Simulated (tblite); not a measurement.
## Saddle-point search, with input and output: C5H8Si

System: C5H8Si.
Method: GFN2-xTB saddle search (eigenvector following) and harmonic vibrations, gas phase (tblite 0.8.0).

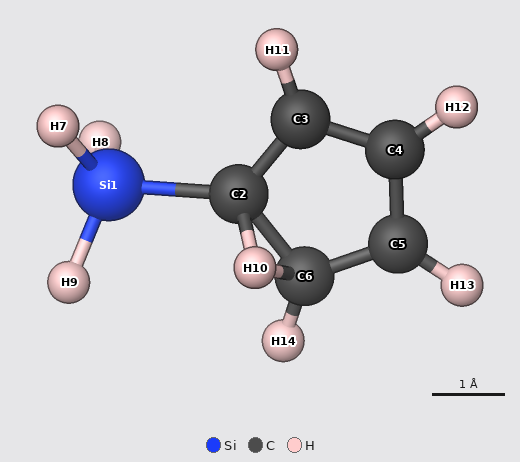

*The starting structure (ball-and-stick view, seen at a tilt; atoms are numbered from 1 in the order of the input).*

Bond lengths as drawn: C–C 1.38 to 1.51 Å, C–H 1.07 to 1.28 Å, C–Si 1.87 Å and H–Si 1.46 to 1.47 Å.

The input:
```
{"job": {"xc": "GFN2-xTB", "basis": "xTB", "kind": "saddle"}, "charge": 0, "multiplicity": 1}
Si     2.180900    -0.104885     0.349003
C      0.360471     0.091985    -0.028317
C     -0.499694     1.119320     0.404790
C     -1.815073     0.746010     0.204782
C     -1.861856    -0.531843    -0.343456
C     -0.558817    -0.987378    -0.533967
H      2.873828     1.171688     0.162303
H      2.341447    -0.567499     1.727816
H      2.726104    -1.094489    -0.588341
H      0.108256    -0.168670    -1.254209
H     -0.166394     2.051558     0.822237
H     -2.676170     1.345214     0.442489
H     -2.754153    -1.078229    -0.591236
H     -0.258850    -1.992780    -0.773895
```

The first line tells a small driver script what to run in tblite; the rest is the geometry in Å.

Run on 1 CPU thread, shared host.

Run as:
```bash
OMP_NUM_THREADS=1 python <driver script> task.json out
```

Log:
```
step      E/eV     max force
  0    -446.95849   0.0293
  1    -446.95920   0.0037
lowest wavenumbers (cm-1): -1090.4 74.4 173.0 193.2 450.8 520.4
```

Trajectory as extended XYZ (Å, eV, eV/Å), 2 frames, from step=0 to step=1:
```
14
Properties=species:S:1:pos:R:3:forces:R:3 step=0 energy=-446.95849
Si    2.1809   -0.1049    0.3490    0.0260  -0.0040   0.0120
C     0.3605    0.0920   -0.0283   -0.0040  -0.0130  -0.0040
C    -0.4997    1.1193    0.4048   -0.0160   0.0000  -0.0060
C    -1.8151    0.7460    0.2048   -0.0100  -0.0190   0.0200
C    -1.8619   -0.5318   -0.3435   -0.0040  -0.0060  -0.0090
C    -0.5588   -0.9874   -0.5340   -0.0120  -0.0030   0.0080
H     2.8738    1.1717    0.1623   -0.0170   0.0050  -0.0030
H     2.3414   -0.5675    1.7278    0.0240  -0.0120  -0.0010
H     2.7261   -1.0945   -0.5883   -0.0020  -0.0040   0.0140
H     0.1083   -0.1687   -1.2542   -0.0180   0.0080  -0.0160
H    -0.1664    2.0516    0.8222    0.0080   0.0100   0.0000
H    -2.6762    1.3452    0.4425    0.0060   0.0110  -0.0160
H    -2.7542   -1.0782   -0.5912    0.0110   0.0070   0.0010
H    -0.2588   -1.9928   -0.7739    0.0080   0.0210   0.0010
14
Properties=species:S:1:pos:R:3:forces:R:3 step=1 energy=-446.95920
Si    2.1822   -0.1064    0.3516    0.0020   0.0010   0.0030
C     0.3592    0.0863   -0.0229    0.0000   0.0000   0.0000
C    -0.4999    1.1171    0.4064    0.0000   0.0000   0.0000
C    -1.8156    0.7471    0.2031   -0.0010   0.0010   0.0010
C    -1.8643   -0.5313   -0.3442    0.0000   0.0000   0.0000
C    -0.5621   -0.9902   -0.5294   -0.0010   0.0000   0.0000
H     2.8543    1.1812    0.1642   -0.0010  -0.0030   0.0010
H     2.3666   -0.5780    1.7248    0.0000   0.0020  -0.0030
H     2.7303   -1.0905   -0.5894    0.0000   0.0000   0.0000
H     0.1062   -0.1695   -1.2495    0.0000   0.0000   0.0000
H    -0.1642    2.0496    0.8222    0.0000   0.0000   0.0000
H    -2.6746    1.3534    0.4300    0.0020  -0.0010  -0.0010
H    -2.7570   -1.0746   -0.5956    0.0000   0.0000   0.0000
H    -0.2610   -1.9942   -0.7712    0.0000   0.0000   0.0000
```

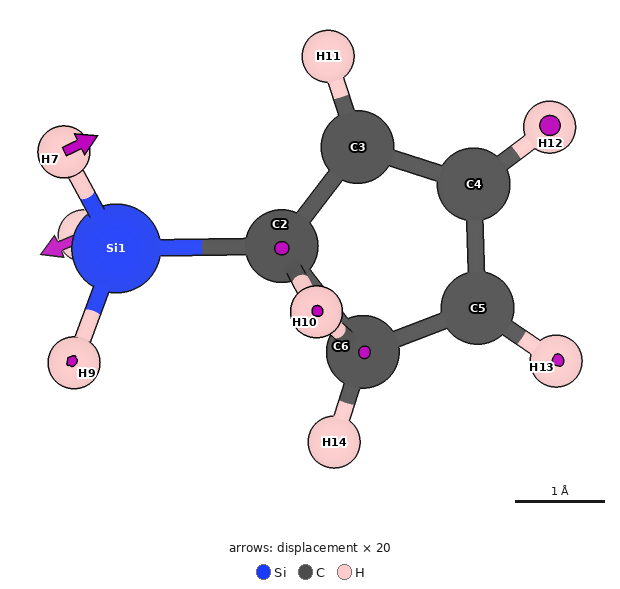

*The starting structure with the displacements as pink arrows, magnified 20 times (ball-and-stick view, seen at a tilt). The two geometries are laid on each other by the best rigid fit.*

Over 1 geometry step the energy falls by 0.02 kcal/mol. The largest force component goes from 0.026 to 0.003 eV/Å. The atom that moves furthest after the best rigid fit is H8 (0.027 Å). By element the largest moves are H 0.027 Å, C 0.008 Å, Si 0.003 Å. (Atoms are counted from 1 in the order of the input.)

Results in brief:

| quantity | value |
| --- | --- |
| outcome | converged |
| total energy | −446.9592 eV |
| point group | C1 |
| wall time | 1.4 s |
| peak memory | 0.2 GiB |

Hardware used: one thread of Arm Neoverse V2. The machine was shared with other jobs.
